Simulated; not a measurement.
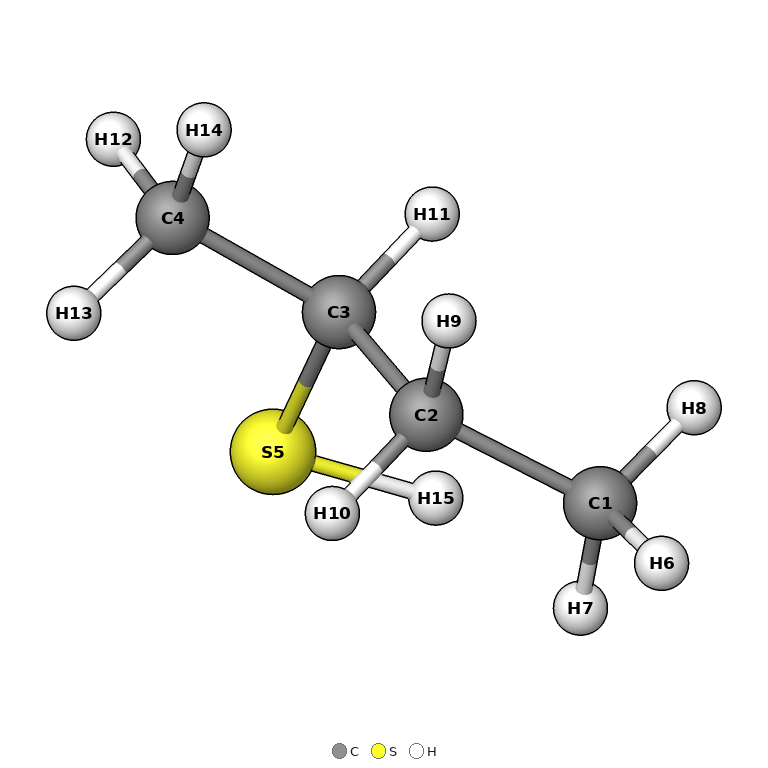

Harmonic vibrations computed with RKS PBE0-D4/def2-TZVP at a stationary point of the same level.

> Minimum or transition state?

A minimum: no imaginary frequency, and the lowest mode lies at 114 cm⁻¹.

> List the wavenumbers.

39 modes: 114, 196, 224, 236, 264, 318, 386, 446, 641, 796, 855, 873, 972, 1016, 1057, 1097, 1147, 1180, 1254, 1305, 1326, 1383, 1403, 1404, 1466, 1483, 1489, 1491, 1500, 2718, 3027, 3045, 3048, 3056, 3078, 3118, 3121, 3128, 3136 cm⁻¹.

Run time: the PBE0-D4/def2-TZVP vibrational analysis behind this (15 atoms in its input) needed 4.3 min of wall time on 4 threads of Intel Xeon. The host was shared, and the program was a development build.
